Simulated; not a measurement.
## Ligand exchange: Ga(CH3)(NH2)2 + CH5N → Ga(NH2)3 + C2H6

Species: Ga(CH3)(NH2)2, singlet; CH5N `CN`, singlet; Ga(NH2)3, singlet; C2H6 (ethane) `CC`, singlet. The partners trade CH3 for NH2: Ga–CH3 and C–NH2 bonds give way to Ga–NH2 and C–CH3.

Shapes, held fixed at every level: PBE0-D4/def2-TZVP. Programs: an electronic-structure code. Electronic energies: no zero-point or thermal term.

| level | kind | ΔE (kJ/mol) | less CCSD(T)/def2-TZVPP |
| --- | --- | --- | --- |
| HF/def2-TZVPP | Hartree–Fock | -79.2 | -4.8 |
| SPW92/def2-TZVPP | LDA | -66.6 | +7.8 |
| r2SCAN0-D4/def2-TZVPP | global hybrid | -73.7 | +0.7 |
| wB97M-V/def2-TZVPP | range-separated hybrid | -70.7 | +3.7 |
| MP2/def2-SVP | perturbation theory | -80.0 | -5.6 |
| CCSD(T)/def2-SVP | coupled cluster or CI | -76.0 | -1.6 |
| CCSD/def2-SVP | coupled cluster or CI | -76.5 | -2.1 |
| CCSD(T)/def2-TZVPP | coupled cluster or CI | -74.4 | 0.0 |

The highest level, CCSD(T)/def2-TZVPP, gives ΔE = -74.4 kJ/mol; the levels span -80.0 to -66.6. The column of differences is taken from that level and isn't an error. No measured value is set beside it here. Relativity is left out for Ga unless named. Correlated rows may include outer-core shells of Ga, which these sets cover unevenly.

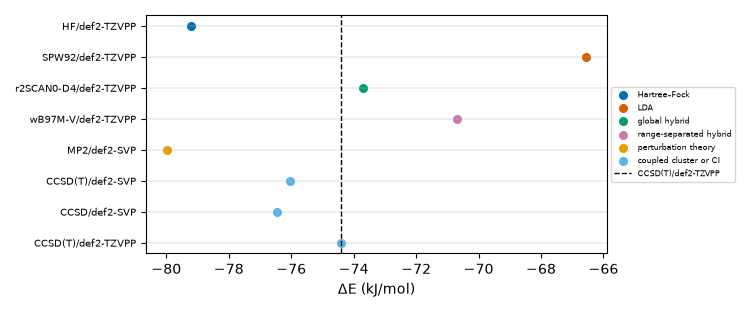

The values of the table, level by level.

Timing: 23 timed runs behind this (inputs of 7 to 11 atoms) took 0.35 to 81 s of wall time each (median 3.8 s), on 2 to 4 threads (processor not recorded). Among them: CCSD(T)/def2-SVP single point (4 runs, 7 to 11 atoms), 0.5 to 4.2 s each; PBE0-D4/def2-TZVP vibrational analysis (3 runs, 7 to 10 atoms), 20 to 81 s each. The times give a sense of scale, and aren't a controlled comparison. The program was a development build.
